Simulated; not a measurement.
C20H28B (doublet)

Input file:

```
crystal:
  periodic: [false, false, false]
  atoms:
    - {symbol: B, position_ang: [-2.786119, -1.063685, -1.714907]}
    - {symbol: C, position_ang: [-2.734182, 1.740127, 1.129446]}
    - {symbol: C, position_ang: [-0.544829, -0.596130, -3.023566]}
    - {symbol: C, position_ang: [-0.529182, -2.375521, -1.259496]}
    - {symbol: C, position_ang: [-0.472826, -0.315150, 0.272998]}
    - {symbol: C, position_ang: [1.163680, -2.337441, 0.581953]}
    - {symbol: C, position_ang: [1.302907, -0.585079, -1.254396]}
    - {symbol: C, position_ang: [1.133512, -0.596212, 2.318979]}
    - {symbol: C, position_ang: [-0.546677, 0.812823, -0.864044]}
    - {symbol: C, position_ang: [-0.595090, 2.989115, 0.551010]}
    - {symbol: C, position_ang: [1.268827, 1.242352, 0.564755]}
    - {symbol: C, position_ang: [-0.559827, 1.229447, 2.349720]}
    - {symbol: C, position_ang: [2.992683, -0.603075, 0.621126]}
    - {symbol: C, position_ang: [-1.412009, -1.585727, -2.234053]}
    - {symbol: C, position_ang: [-1.435333, 2.277736, 1.633914]}
    - {symbol: C, position_ang: [0.283684, 0.249309, -2.043161]}
    - {symbol: C, position_ang: [0.361378, -1.461328, -0.389300]}
    - {symbol: C, position_ang: [0.329708, 0.365863, 1.431230]}
    - {symbol: C, position_ang: [2.058082, -1.479226, 1.478970]}
    - {symbol: C, position_ang: [2.160797, 0.303148, -0.303049]}
    - {symbol: C, position_ang: [0.242246, 2.011065, -0.283138]}
    - {symbol: H, position_ang: [-3.387264, -0.199770, -2.333282]}
    - {symbol: H, position_ang: [-3.358863, -1.620900, -0.792509]}
    - {symbol: H, position_ang: [-3.244097, 0.919413, 1.657451]}
    - {symbol: H, position_ang: [-3.310325, 2.297048, 0.373888]}
    - {symbol: H, position_ang: [-1.178116, 0.067519, -3.648756]}
    - {symbol: H, position_ang: [0.147777, -1.129257, -3.712723]}
    - {symbol: H, position_ang: [-1.153479, -3.005657, -0.590262]}
    - {symbol: H, position_ang: [0.142939, -3.068180, -1.815311]}
    - {symbol: H, position_ang: [-1.468525, -0.666604, 0.610730]}
    - {symbol: H, position_ang: [0.472578, -2.946469, 1.205595]}
    - {symbol: H, position_ang: [1.770057, -3.057027, -0.011093]}
    - {symbol: H, position_ang: [1.970232, -1.194107, -1.904082]}
    - {symbol: H, position_ang: [0.441230, -1.229946, 2.916353]}
    - {symbol: H, position_ang: [1.718447, 0.005179, 3.049295]}
    - {symbol: H, position_ang: [-1.583122, 1.083581, -1.153868]}
    - {symbol: H, position_ang: [-1.259733, 3.581280, -0.114025]}
    - {symbol: H, position_ang: [0.092042, 3.716958, 1.035054]}
    - {symbol: H, position_ang: [1.913189, 1.908348, 1.180810]}
    - {symbol: H, position_ang: [-1.199808, 0.560713, 2.966236]}
    - {symbol: H, position_ang: [0.115282, 1.751540, 3.063103]}
    - {symbol: H, position_ang: [3.667816, -1.246667, 0.016441]}
    - {symbol: H, position_ang: [3.642660, 0.014506, 1.278327]}
    - {symbol: H, position_ang: [-1.889204, -2.314442, -2.958001]}
    - {symbol: H, position_ang: [-1.692447, 3.054834, 2.402746]}
    - {symbol: H, position_ang: [0.775655, 1.071328, -2.603907]}
    - {symbol: H, position_ang: [2.664095, -2.131152, 2.143662]}
    - {symbol: H, position_ang: [2.834618, 0.933705, -0.923694]}
    - {symbol: H, position_ang: [0.734037, 2.581814, -1.098670]}
basis:
  gaussian: {orbitals: def2-TZVP, fitting: {mean_field: def2-universal-jkfit}, initial_orbitals: start.molden}
magnetization: {spin_polarized: true, initial_magnetization: 1}
hamiltonian: {xc: pbe0, dispersion: d4}
scf: {omitted_lower_state_checks: [starts]}
output: {forces: true, orbitals: {seedname: orbitals}}
```

Launched as:

```sh
dft run in.yaml --threads 2 --pin off --events-out ev --progress --plain --max-ram 32768MiB --backend cuda --devices 0, --max-vram 18GiB
```

Geometry: PBE-D4/def2-SVP; not at a stationary point (largest force 0.6 eV/Å).

Level of theory: UKS PBE0-D4/def2-TZVP.

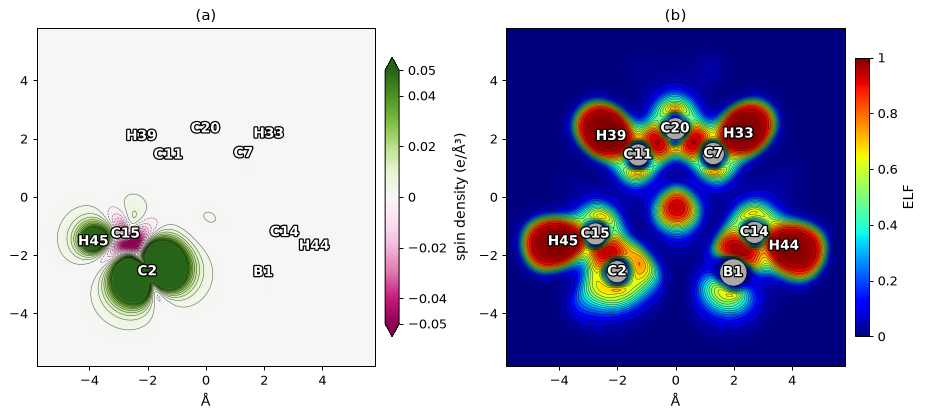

Figure 1. (a) spin density (α minus β); (b) electron localisation function on the plane of atoms C20, C11 and H39. Grey discs cover the atomic cores in the ELF map.

### Describe what can be read from this map.

The plane passes through B, C and H nuclei. C–C (1.49 Å): the ELF peaks at about 0.95 between the atoms: a covalent bond. C–B (1.56 Å): the ELF peaks at about 0.95 between the atoms; a shared electron pair. C–H (1.11 Å): the ELF climbs to about 1 towards the hydrogen, as it does in any bond to H: an ordinary covalent bond to hydrogen. C–C (1.56 Å): the ELF peaks at about 0.95 between the atoms; localised, covalent bonding. The unpaired spin (1 electron) lies mostly on C2 (about 0.7), in electrons by Hirshfeld's partition.

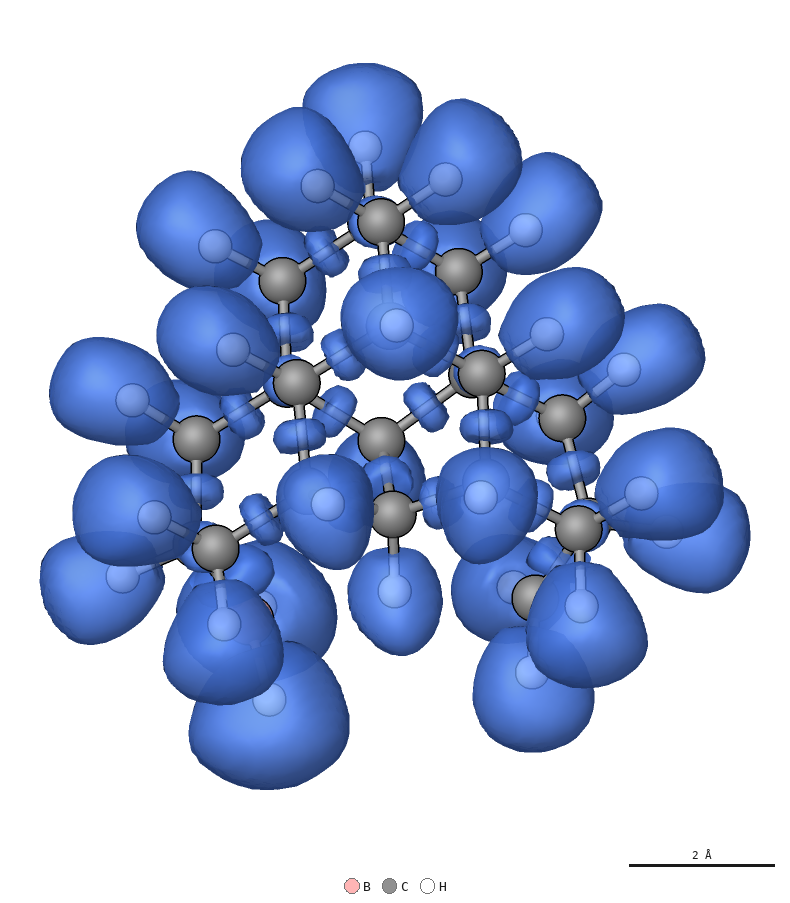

Figure 2. Isosurface of the ELF at 0.85 (blue), seen across its widest extent. Core shells and regions of very low density are left out.

### Where are the electrons localised?

At this value the surface marks out one region between bonded B–C atoms (shared pairs), 26 regions between bonded C–C atoms (shared pairs) and 28 regions around hydrogen nuclei.

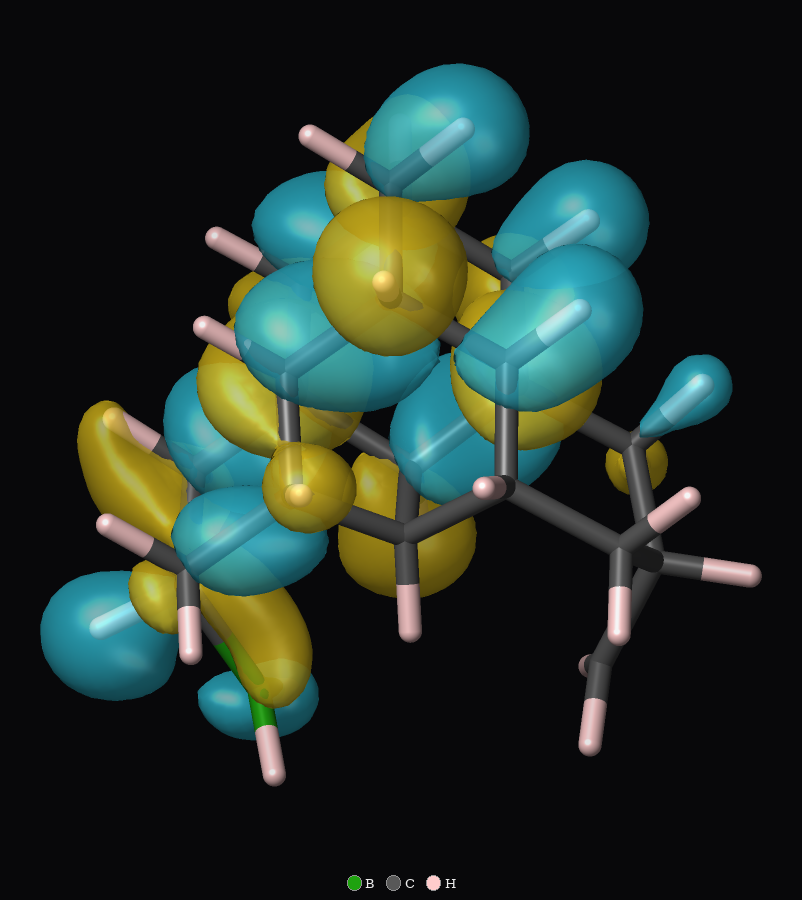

Figure 3. The HOMO−1 (α) at ±0.06 Å⁻³ᐟ² (yellow and cyan are the two phases), seen at an oblique angle.

### What is the character of this orbital?

No atom holds more than about 10 % of it (Hirshfeld); by element the shares are C 75 % and H 25 %. Its energy is −7.57 eV.

Run time: the PBE0-D4/def2-TZVP single point behind this (49 atoms in its input) took 20 s (wall time) on one NVIDIA H100 GPU, with 2 threads of AMD EPYC 7R13. The host and GPU were shared, and the program was a development build.
